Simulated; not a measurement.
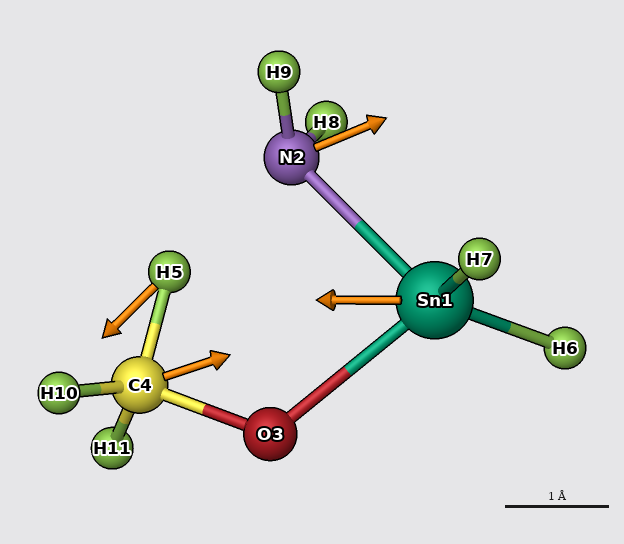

Arrows show the forces on the atoms, 0.3 Å of arrow for 1 eV/Å; forces under a tenth of the largest aren't drawn. Level of theory: PBE0-D4/def2-SVP.

Question: On which atom is the force largest, and how large is it?

Answer: On Sn1: 2.92 eV/Å.

List the force components in the frame of the picture (x right, y up, z towards the viewer), in eV/Å.

```tsv
atom	Fx	Fy	Fz
Sn1	−2.78	0.00	−0.88
N2	2.37	0.99	0.42
O3	−0.01	0.00	0.00
C4	2.19	0.73	0.45
H5	−1.76	−1.74	0.02
H6	0.00	0.00	0.00
H7	0.00	0.00	0.00
H8	0.00	0.01	0.00
H9	0.00	0.01	0.00
H10	0.00	0.00	−0.01
H11	−0.01	0.00	0.00
```

Run time: the PBE0-D4/def2-SVP run behind this (11 atoms in its input) took 29 s on 8 threads of Intel Xeon 6975P-C. The host was shared, and the program was a development build.
